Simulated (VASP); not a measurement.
# The band structure of CdSe(110)

CdSe(110) as a slab 18 Å thick, a = 4.381 Å and b = 6.195 Å in the plane. The plot shows bands calculated in VASP with the PBE functional (a plane-wave cutoff of 320 eV and 6 × 4 × 1 k-points). Dots are the computed points. Zero is the top of the valence band.

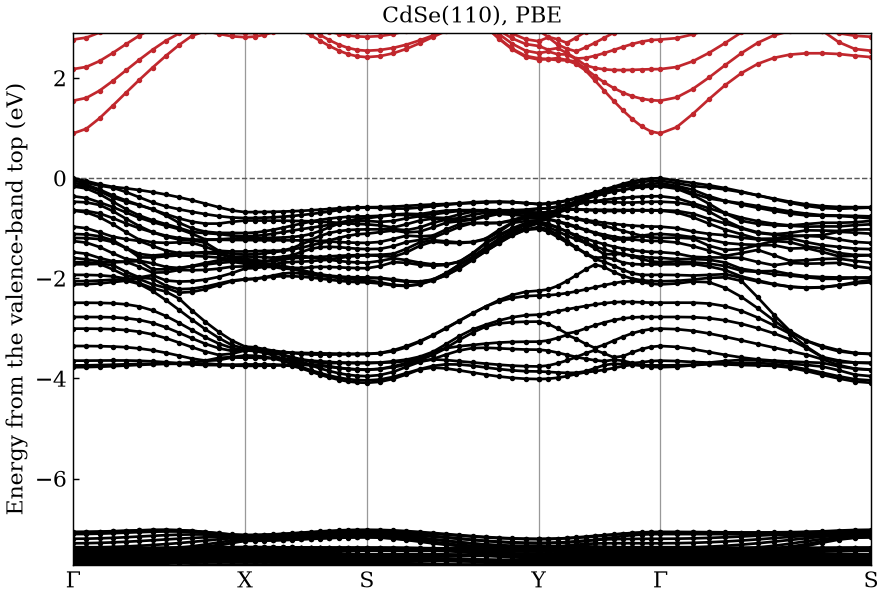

## Read from the plot

1. Where on the path is the highest filled state?
2. Where does the lowest empty state lie?
3. Is the gap on this path direct, and how large is it?

## Answers

1. At Γ.
2. At Γ.
3. Direct, 0.89 eV.

Its gap isn't that of the bulk: the slab is thin and has surfaces. The run leaves out spin–orbit coupling, which splits some of these bands by up to a few tenths of an eV.

Run time: 8.4 min on 4 MPI ranks of AMD EPYC 7R43 (Zen 3), shared host (VASP, SCF and bands, PBE, CdSe, 18 atoms, k-mesh 6×4×1, cutoff 320 eV).
